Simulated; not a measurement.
```tsv
atom	x (Å)	y (Å)	z (Å)
Si	-0.1341	-0.1262	0.1073
Cl	0.1005	0.0779	2.2336
O	1.3137	0.0564	-0.7304
H	1.9669	-0.6397	-0.8775
O	-1.1653	1.1111	-0.3706
H	-1.0152	1.6759	-1.1409
O	-0.6972	-1.6840	-0.2053
H	-1.4623	-2.1199	0.1906
```

Theory: RKS PBE0-D4/6-31G.

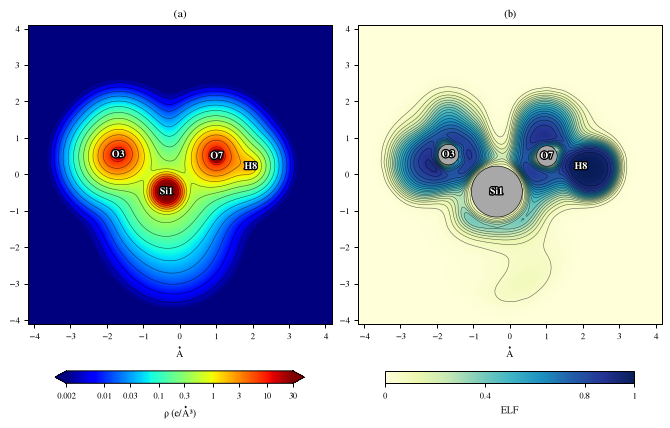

ClH3O3Si. (a) electron density; (b) ELF on the plane of atoms Si1, O7 and H8. Grey discs cover the atomic cores in the ELF map.

**What do the fields say about this system?**

- Atoms in the plane: Si, O and H.
- Si–O (1.68 Å): the density is about 0.89 e/Å³ at the midpoint; the ELF peaks at about 0.85 between the atoms, as expected for a shared but strongly polarised pair.
- O–H (0.97 Å): ρ is about 3.5 e/Å³ halfway; the ELF climbs to about 1 towards the hydrogen, as it does in any bond to H; a covalent bond by its length.
- The ELF also peaks beside O3 and O7, away from the bonds: lone-pair regions.

Cost: the PBE0-D4/6-31G relaxation behind this (8 atoms in its input) needed 46 s of wall time on one thread of Arm Neoverse V2, with a peak memory of 0.13 GiB. The host was shared with other jobs. The program was a development build.
